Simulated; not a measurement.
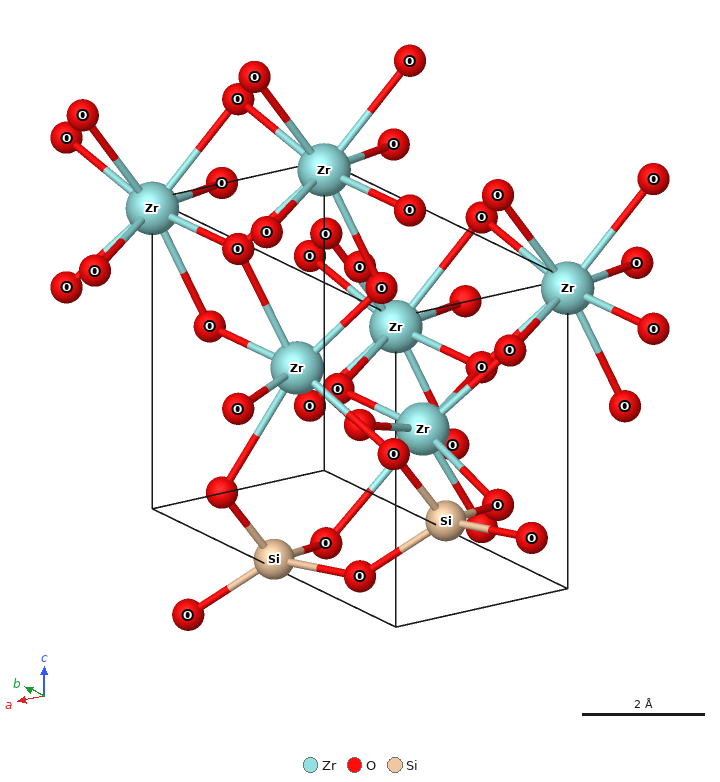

Fig. 1: The structure (ball-and-stick view of the cell of the calculation, seen at an oblique angle; bonded neighbours outside the cell are drawn too). An atom can appear more than once, as a periodic image.

# Zr3SiO8: dielectric-response calculation

Zr3SiO8 (Pmm2, 12 atoms in the cell), computed with DFT, r2SCAN, plane waves, PAW, no spin polarisation.

The structure was built on a prototype by a generator; it need not be a known phase. The geometry comes from this level: r2SCAN.

### Output
```
Engine: dft, x86_64-unknown-linux-gnu
Pseudopotentials: kind: paw
Pseudopotential: Zr, paw, valence charge 12, recommended cutoff 500 eV (meta_gga), Zr.paw
Pseudopotential: O, paw, valence charge 6, recommended cutoff 500 eV (meta_gga), O.paw
Pseudopotential: Si, paw, valence charge 4, recommended cutoff 500 eV (meta_gga), Si.paw
Functional definition: r2SCAN
  parameter k0 = 0.174
  parameter k1 = 0.065
  parameter a1 = 4.9479
  exchange = r2scan_x(k0 = k0, k1 = k1, a1 = a1)
  correlation = r2scan_c
Crystal: 12 atoms, lattice volume = 132.481 Å³
Basis set: ecut = 500 eV, 3377 PW (Γ), exchange–correlation on 100×216×160 points (64 copies of the dense FFT grid, shifted against one another)
Bands: 56, of which v1, the nominal top of the filled ones, is band 44 counted from 1 (43 counted from 0)
Symmetry: 4 space group operations
k-points: 52 of 96 (irreducible under 1 space group operation, time reversal used)
Non-local potential: Zr, projectors of the file, l = 0: 3, l = 1: 2, l = 2: 2, l = 3: 2
Non-local potential: O, projectors of the file, l = 0: 2, l = 1: 2, l = 2: 1
Non-local potential: Si, projectors of the file, l = 0: 2, l = 1: 2, l = 2: 2
PAW form: soft (Blöchl's): semilocal exchange-correlation on the pseudo side does not see the compensation charge
PAW frozen core: Zr, regenerated for the run's functional (the file was generated under x = pbe(κ = 0.804, μ = 0.2195149727645171), c = pbe(β = 0.06672455060314922))
PAW frozen core: O, regenerated for the run's functional (the file was generated under x = pbe(κ = 0.804, μ = 0.2195149727645171), c = pbe(β = 0.06672455060314922))
PAW frozen core: Si, regenerated for the run's functional (the file was generated under x = pbe(κ = 0.804, μ = 0.2195149727645171), c = pbe(β = 0.06672455060314922))
PAW one-centre angular grid: Zr, 590 points (default); XC on 160 Gauss nodes
PAW one-centre angular grid: O, 302 points (default); XC on 160 Gauss nodes
PAW one-centre angular grid: Si, 302 points (default); XC on 160 Gauss nodes
Initial density: superposition of atomic densities (neutral atoms: chi_scale 0, normalization atom), corrected by the library's trained network
Initial wavefunctions: pseudopotential atomic-orbital guess
Functional: x = r2scan, c = r2scan; τ floored in thin density (d = 2e-4 eV/Å³)
SCF iter   1: F=—  HF=-17791.290352 eV  |F-HF|=—  |Δ(HF+E_count)|=         —  Δρ=1.41e-2  dr2=3.15e-1  dr2_τ=8.02e-1  ethr=1.77e-3  ⟨swp⟩=5.0  Hψ=10053  notcnv=0  defer=487
preconditioner: auto → Resta (q_TF=auto, 2.548 Å⁻¹)  ε∞=3.8  [insulator: Δε(μ)=3.759 eV  Ē_g=17.360 eV  n_scr=42 (ndim 8)  ℏωp=29.2 eV  f_vac=0.009  ε∞_Penn≈3.8]
SCF iter   2: F=—  HF=-17791.530368 eV  |F-HF|=—  |Δ(HF+E_count)|=   2.40e-1  Δρ=6.71e-3  dr2=3.11e-2  dr2_τ=1.04e-2  ethr=3.58e-4  ⟨swp⟩=2.0  Hψ=5098  notcnv=0  defer=493
SCF iter   3: F=—  HF=-17791.528764 eV  |F-HF|=—  |Δ(HF+E_count)|=   1.60e-3  Δρ=2.78e-3  dr2=6.28e-3  dr2_τ=7.15e-4  ethr=3.54e-5  ⟨swp⟩=2.7  Hψ=4478  notcnv=0  defer=520
SCF iter   4: F=—  HF=-17791.528476 eV  |F-HF|=—  |Δ(HF+E_count)|=   2.88e-4  Δρ=7.01e-4  dr2=4.89e-4  dr2_τ=1.04e-4  ethr=7.14e-6  ⟨swp⟩=2.0  Hψ=4488  notcnv=0  defer=520
SCF iter   5: F=—  HF=-17791.528267 eV  |F-HF|=—  |Δ(HF+E_count)|=   2.09e-4  Δρ=2.27e-4  dr2=5.40e-5  dr2_τ=8.96e-6  ethr=5.55e-7  ⟨swp⟩=2.0  Hψ=4334  notcnv=0  defer=478
SCF iter   6: F=—  HF=-17791.528278 eV  |F-HF|=—  |Δ(HF+E_count)|=   1.11e-5  Δρ=6.24e-5  dr2=4.33e-6  dr2_τ=4.42e-7  ethr=6.14e-8  ⟨swp⟩=2.0  Hψ=3978  notcnv=0  defer=241
SCF iter   7: F=—  HF=-17791.528401 eV  |F-HF|=—  |Δ(HF+E_count)|=   1.23e-4  Δρ=3.32e-5  dr2=1.14e-6  dr2_τ=1.74e-7  ethr=4.92e-9  ⟨swp⟩=2.0  Hψ=4570  notcnv=0  defer=236
SCF iter   8: F=—  HF=-17791.528401 eV  |F-HF|=—  |Δ(HF+E_count)|=   1.50e-7  Δρ=7.58e-6  dr2=7.61e-8  dr2_τ=5.05e-9  ethr=1.29e-9  ⟨swp⟩=2.0  Hψ=4270  notcnv=0  defer=236
SCF iter   9: F=—  HF=-17791.528401 eV  |F-HF|=—  |Δ(HF+E_count)|=   1.34e-8  Δρ=3.05e-6  dr2=1.16e-8  dr2_τ=9.23e-10  ethr=8.65e-11  ⟨swp⟩=2.0  Hψ=4537  notcnv=0  defer=236
SCF iter  10: F=—  HF=-17791.528401 eV  |F-HF|=—  |Δ(HF+E_count)|=   1.97e-9  Δρ=1.00e-6  dr2=1.06e-9  dr2_τ=1.19e-10  ethr=1.32e-11  ⟨swp⟩=2.0  Hψ=4282  notcnv=0  defer=236
SCF iter  11: F=—  HF=-17791.528401 eV  |F-HF|=—  |Δ(HF+E_count)|=  1.53e-10  Δρ=3.62e-7  dr2=1.36e-10  dr2_τ=2.68e-11  ethr=1.20e-12  ⟨swp⟩=2.0  Hψ=4514  notcnv=0  defer=236
SCF iter  12: F=-17791.528401 eV  HF=-17791.528401 eV  |F-HF|=1.09e-11  |Δ(HF+E_count)|=  3.64e-11  Δρ=1.06e-7  dr2=1.27e-11  dr2_τ=7.80e-13  ethr=1.00e-12  ⟨swp⟩=9.0  Hψ=8747  notcnv=0
SCF 1 converged in 12 iterations: F = -17791.528401 eV  dr2 = 1.27e-11
  greatest PAW one-centre occupation: 0.990 electrons in one spin orbital (limit 2), on the Zr atom at site 0 (counted from 0), in its partial waves of l = 1
the response reads at least the filled bands of the reference SCF and the lowest empty band at each k-point, and that SCF's band table does not vouch for those bands. The notice of the band table in this run's record says why
DFPT response loops at Γ: preconditioner auto → Resta (q_TF=auto, 2.548 Å⁻¹)  ε∞=4.2 (no band partly filled); β = 1.00, the filter's whole step (`scf.mixing.beta` (0.50) is not read by the response loops at its default; to damp them type it under 1.00, their step now; it binds the ground state too); Broyden in place of MSR1
── the response to a field inside a basis, on 6×4×4 k-points: an SCF that follows is theirs, and a resumed run solves both again ──
Bands: 45, of which v1, the nominal top of the filled ones, is band 44 counted from 1 (43 counted from 0)
k-points: 12 of 96 (time reversal used)
Initial density: handed on by an earlier stage of this run
Initial wavefunctions: pseudopotential atomic-orbital guess (no wavefunctions were taken with the density)
Eigensolver: Dense (12 Hₖ)
SCF iter   1: F=—  HF=-17791.257405 eV  |F-HF|=—  |Δ(HF+E_count)|=         —  Δρ=6.01e-4  dr2=9.32e-5  dr2_τ=1.67e-4  ethr=1.00e-1
preconditioner: auto → Resta (q_TF=auto, 2.548 Å⁻¹)  ε∞=4.5  [insulator: Δε(μ)=3.860 eV  Ē_g=15.520 eV  n_scr=42 (ndim 8)  ℏωp=29.2 eV  f_vac=0.010  ε∞_Penn≈4.5]
SCF iter   2: F=—  HF=-17791.257558 eV  |F-HF|=—  |Δ(HF+E_count)|=   1.53e-4  Δρ=3.17e-4  dr2=2.54e-5  dr2_τ=1.82e-5  ethr=1.06e-7
SCF iter   3: F=—  HF=-17791.257607 eV  |F-HF|=—  |Δ(HF+E_count)|=   4.95e-5  Δρ=6.68e-5  dr2=2.73e-6  dr2_τ=1.15e-6  ethr=2.88e-8
SCF iter   4: F=—  HF=-17791.257608 eV  |F-HF|=—  |Δ(HF+E_count)|=   6.26e-7  Δρ=1.40e-5  dr2=1.93e-7  dr2_τ=1.94e-8  ethr=3.10e-9
SCF iter   5: F=-17791.257608 eV  HF=-17791.257608 eV  |F-HF|=2.95e-8  |Δ(HF+E_count)|=   6.35e-8  Δρ=6.56e-6  dr2=4.37e-8  dr2_τ=7.24e-9  ethr=2.20e-10
SCF 1 converged in 5 iterations: F = -17791.257608 eV  dr2 = 4.37e-8
  greatest PAW one-centre occupation: 0.990 electrons in one spin orbital (limit 2), on the Zr atom at site 6 (counted from 0), in its partial waves of l = 1
DFPT response loops at Γ: preconditioner auto → Resta (q_TF=auto, 2.548 Å⁻¹)  ε∞=3.9 (no band partly filled); β = 1.00, the filter's whole step (`scf.mixing.beta` (0.50) is not read by the response loops at its default; to damp them type it under 1.00, their step now; it binds the ground state too); Broyden in place of MSR1
SCF converged after 12 iterations
Free energy (F): -17791.528401 eV
Harris-Foulkes:  -17791.528401 eV  (|F-HF|=1.09e-11)
Internal energy: -17791.528401 eV  (E = F + TS)
E sigma→0 (E₀):  -17791.528401 eV
Fermi energy:    9.983041 eV
--- Per-component energies (eV) ---
  E_band       = -332.412894
  E_kinetic    = 2471.008407
  E_local      = -4565.835771  (includes V_loc(G=0)·N_el)
  E_nonlocal   = 625.251831
  E_hartree    = 1561.120092
  E_xc         = -1115.676370
  E_vxc        = -1542.467771  (∫ρ·V_xc dr)
  E_paw        = -10709.575448  (= ΣΔE_a)
  E_vpaw       = -536.769890  (= ΣTr[D̂ρ^β])
  E_aug_tail   = 0.008319  (compensation charges beyond the density's cutoff)
  E_vtau       = 94.151796  (kinetic-family band-sum trace: ∫τ·v_τ [+ j·A + Jᵃ·Aᵃ] dr)
  E_ewald      = -6057.003275
  E_core_change = -0.826185  (= ΣΔE_core)
  E_smearing   = -0.000000  (= −TS)
  E_closure    = -0.000000  (closes the sum)
  Σ components = -17791.528401   (vs F -17791.528401, Δ=0.00e0)
--- Band table (eV; the first three rows and the last of 52) ---
  k-point 0: bands = ["-39.9379", "-38.9885", "-38.9661", "-17.5834", "-17.2546", "-17.1721", "-17.1075", "-16.5555", "-16.5455", "-16.3922", "-16.2772", "-16.2565", "-9.7717", "-8.7306", "-8.5717", "-7.7546", "-7.6547", "-7.5502", "-7.4638", "-6.5814", "3.9826", "4.2313", "4.4663", "4.8313", "4.8769", "4.9142", "5.5963", "5.7431", "6.1025", "6.5251", "6.9276", "7.0796", "7.3141", "7.9140", "7.9995", "8.0624", "8.0788", "8.1421", "8.5575", "8.6627", "8.7120", "9.2725", "9.5708", "9.9684", "13.4517", "14.2971", "14.5898", "14.9323", "15.2543", "15.2879", "16.0355", "16.2183", "16.8987", "17.2672", "17.5592", "18.0495"]
  k-point 1: bands = ["-39.9377", "-38.9887", "-38.9661", "-17.5881", "-17.2742", "-17.1708", "-17.0625", "-16.5971", "-16.5341", "-16.3908", "-16.2787", "-16.2564", "-9.6281", "-8.7375", "-8.5380", "-7.9860", "-7.6800", "-7.6032", "-7.4127", "-6.5349", "4.0063", "4.4469", "4.6928", "4.7231", "5.0784", "5.3119", "5.4619", "5.9650", "6.2597", "6.3809", "6.5988", "6.9088", "7.4933", "7.6577", "7.6646", "7.8852", "8.1284", "8.2000", "8.2587", "8.4851", "8.9658", "9.2932", "9.5314", "9.5829", "13.6139", "14.3321", "14.6032", "14.9714", "15.1736", "15.5765", "16.0196", "16.2774", "16.6326", "17.2859", "17.8666", "18.4589"]
  k-point 2: bands = ["-39.9375", "-38.9890", "-38.9661", "-17.5920", "-17.2927", "-17.1695", "-17.0075", "-16.6593", "-16.5140", "-16.3892", "-16.2801", "-16.2563", "-9.4636", "-8.6595", "-8.5002", "-8.3288", "-7.6660", "-7.6602", "-7.3862", "-6.4977", "4.0529", "4.7006", "4.7901", "4.9851", "5.1380", "5.1826", "6.0218", "6.2645", "6.4129", "6.4868", "6.5774", "6.7659", "6.7687", "6.9174", "7.3135", "7.6259", "8.3177", "8.3727", "8.3886", "8.4638", "8.9474", "9.0983", "9.3049", "9.6035", "13.7641", "14.3735", "14.6299", "15.0017", "15.0512", "15.7940", "15.8321", "16.5337", "16.6867", "17.1642", "17.9007", "18.8499"]
  k-point 51: bands = ["-39.9044", "-38.9463", "-38.9425", "-17.9437", "-17.3975", "-17.2379", "-16.9838", "-16.9075", "-16.8308", "-16.6743", "-16.4037", "-16.3544", "-8.8149", "-8.6114", "-8.2809", "-7.9819", "-7.5452", "-7.0761", "-7.0081", "-6.6754", "2.1461", "4.7153", "4.7716", "5.2278", "5.4539", "5.4857", "5.5772", "6.0523", "6.5647", "6.6647", "6.7875", "6.8601", "6.9060", "7.2782", "7.4979", "8.1949", "8.2514", "8.3005", "8.4219", "8.5566", "8.5803", "8.9694", "9.4950", "9.5601", "14.5297", "14.6975", "15.0719", "15.4126", "15.7710", "15.8565", "15.9752", "16.2288", "16.5257", "17.0153", "17.1368", "17.6963"]
--- Dielectric response (ions clamped): 3 representative field directions + reference, inside a basis on a mesh of 96 k-points (Σ response iterations 15) ---
  ε∞ (high-frequency dielectric tensor):
        4.909088     0.000000     0.000000
        0.000000     4.843771     0.000000
        0.000000     0.000000     4.298709
  Born effective charges Z* (e; rows j = field, columns β = displacement):
    site 0:
         5.53934   -0.00000   -0.00000
         0.00000    6.02743   -0.40387
        -0.00000   -0.29255    4.34243
    site 1:
         6.19924   -0.00000   -0.00000
         0.00000    5.09327    0.00000
        -0.00000    0.00000    5.17756
    site 2:
        -2.25093   -0.00000   -0.00000
         0.00000   -3.08929    0.00000
        -0.00000    0.00000   -2.61213
    site 3:
        -1.90484   -0.00000   -0.00000
         0.00000   -2.84329   -0.04417
        -0.00000   -0.03688   -2.20949
    site 4:
        -3.73784   -0.00000    0.00000
         0.00000   -1.82739    0.56263
         0.00000    0.26326   -2.37385
    site 5:
        -3.88866   -0.00000   -0.00000
         0.00000   -1.97163    0.00000
        -0.00000    0.00000   -2.35308
    site 6:
         5.53934    0.00000   -0.00000
         0.00000    6.02743    0.40387
        -0.00000    0.29255    4.34243
    site 7:
         4.55556   -0.00000   -0.00000
         0.00000    4.15158    0.00000
        -0.00000    0.00000    3.58075
    site 8:
        -1.33591   -0.00000   -0.00000
         0.00000   -5.45116    0.00000
        -0.00000    0.00000   -1.56224
    site 9:
        -1.90484   -0.00000   -0.00000
         0.00000   -2.84329    0.04417
        -0.00000    0.03688   -2.20949
    site 10:
        -3.73784    0.00000    0.00000
         0.00000   -1.82739   -0.56263
         0.00000   -0.26326   -2.37385
    site 11:
        -3.07262   -0.00000   -0.00000
         0.00000   -1.44628    0.00000
        -0.00000    0.00000   -1.74903
  Z* charge neutrality: 1.037e-2 e pre-enforcement
  solved inside a basis spanned on kpoints, on 6×4×4 k-points, its susceptibility summed on 8×4×6: ε∞ is read to err by 2.2e-2, Z* by 3.1e-2 e (field_mesh: kpoints solves on kpoints); Z* is corrected for what the basis lacks
```

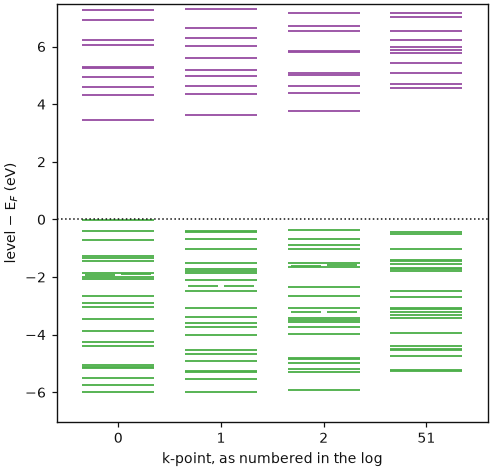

Fig. 2: Kohn–Sham levels near the Fermi level (dotted) at the few k-points that the log prints; levels within 0.02 eV of each other stand side by side. Among these points the highest filled and lowest empty levels are 3.48 eV apart, which is the gap on the mesh.

This output came from the following input.

### Input
```yaml
crystal:
  lattice:
    - [3.4239726542, 0.0, 0.0]
    - [0.0, 7.1516916119, 0.0]
    - [0.0, 0.0, 5.4102190477]
  atoms:
    - { symbol: Zr, position: [0.5, 0.2419249711, 0.4854456425] }
    - { symbol: Zr, position: [0.0, 0.0, -0.0296652455] }
    - { symbol: O, position: [0.5, 0.0, 0.2608170108] }
    - { symbol: O, position: [0.0, 0.2858396009, 0.1616219117] }
    - { symbol: O, position: [0.0, 0.2357152144, 0.6792704084] }
    - { symbol: O, position: [0.5, 0.0, 0.7772433415] }
    - { symbol: Zr, position: [0.5, 0.7580750289, 0.4854456425] }
    - { symbol: Si, position: [0.0, 0.5, 0.0280754162] }
    - { symbol: O, position: [0.5, 0.5, 0.3999263536] }
    - { symbol: O, position: [0.0, 0.7141603991, 0.1616219117] }
    - { symbol: O, position: [0.0, 0.7642847856, 0.6792704084] }
    - { symbol: O, position: [0.5, 0.5, 0.9109271981] }
kpoints:
  mp_grid: { grid: [6, 4, 4] }
hamiltonian:
  xc: r2scan
scf:
  occupations: { method: fixed }
dielectric: {}
```

### Key numbers

- outcome: converged
- space group (tolerance 0.01 Å): Pmm2 (25)
- electrons treated: 88
- free energy: −17791.5284 eV
- Fermi energy: 9.983 eV
- gap on the k-point mesh: 3.47 eV
- ε∞ (xx, yy, zz): 4.91, 4.84, 4.30
- Born charges (mean of the diagonal): Zr2 (5.49 e); Zr1, Zr7 (5.30 e); Si8 (4.10 e); O9 (−2.78 e); O6 (−2.74 e); O3, O5, O11 (−2.65 e), among others
- hardware: 1 × NVIDIA H100 80GB HBM3, 2 threads of AMD EPYC (Zen 3), 288 GiB of memory available, shared host
- wall time: 42 s (CPU time 72 s)
- peak memory: 3.6 GiB
